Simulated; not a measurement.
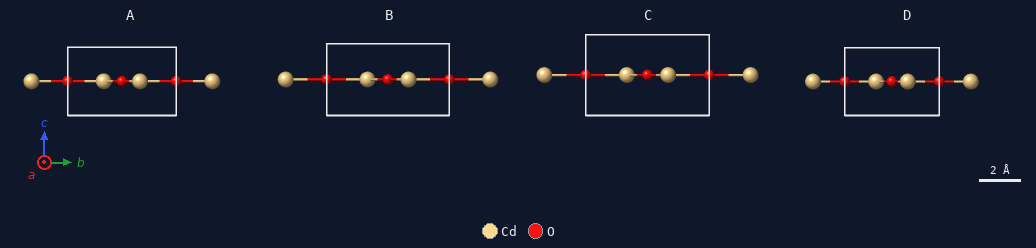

4 geometries from one relaxation of a crystal of Cd₂O₃ (a generated structure, set up in P6/mmm) (coarse preliminary run), in shuffled order. The picture is a ball-and-stick view of the cell of the calculation, seen along the a axis.

These are results of DFT PBE, scalar-relativistic, plane waves, PAW, not measurements. (plane-wave cutoff 420 eV; k-point mesh 6 × 6 × 6; occupations gaussian; smearing width 0.1 eV; no spin polarisation; cell and atoms relaxed; force threshold 0.04 eV/Å; at most 70 steps)

Question: Order the frames from highest to lowest energy.

Answer: D, A, B, C. They are steps 0, 3, 9, 17, at +24.525 eV per cell of the calculation, +4.357 eV per cell of the calculation, +0.194 eV per cell of the calculation relative to the last. The energy falls by 24.525 eV per cell of the calculation in 13 accepted moves (17 points after the start). All forces vanish by symmetry, so only the cell relaxes. The pressure goes from 167.12 to 0.08 GPa. At 4 points the geometry stayed and the basis and grid were re-selected for the new cell (energy shift of 1.324 eV per cell of the calculation at most each time). No atom moves by more than 0.005 Å relative to the cell. Cell: a = b 5.341 → 6.978 Å (+30.7 %), c 3.308 → 3.942 Å (+19.2 %). Volume +103.5 %. Among the contacts that change: Cd–O 1.542 → 2.014 Å. The space group stays P6/mmm (No. 191). The run took 3.7 min on 1 thread of Intel(R) Xeon(R) Processor @ 2.50GHz (Skylake/Cascade Lake), with other jobs on the host, peak memory 0.48 GiB.

Limits of the set-up: layers or molecules are held without a dispersion correction, so their spacing is unreliable.
